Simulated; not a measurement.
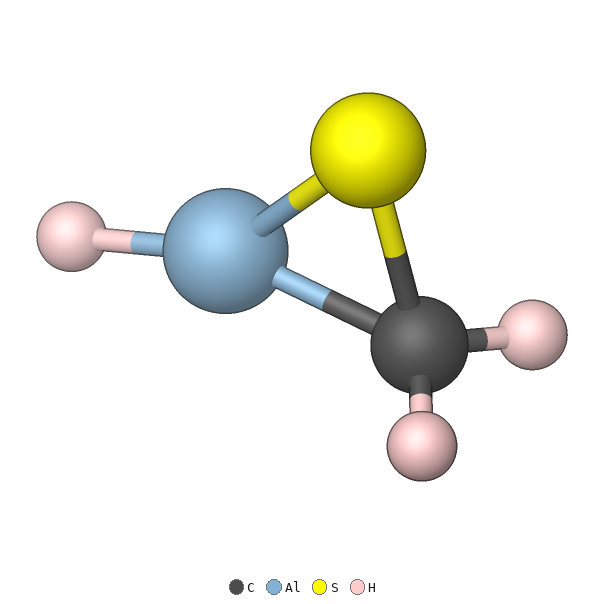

The geometry was computed by an optimisation with PBE-D4/def2-SVP. No frequency run is at hand to confirm it as a minimum. Level of theory: RKS PBE-D4/def2-SVP.

Computed properties:

The species is CH₃AlS.
- dipole moment: 2.05 D

Timing: the run behind this (6 atoms in its input) needed 9.5 s of wall time on 2 threads of Arm Neoverse V2. The host was shared, and the program was a development build.
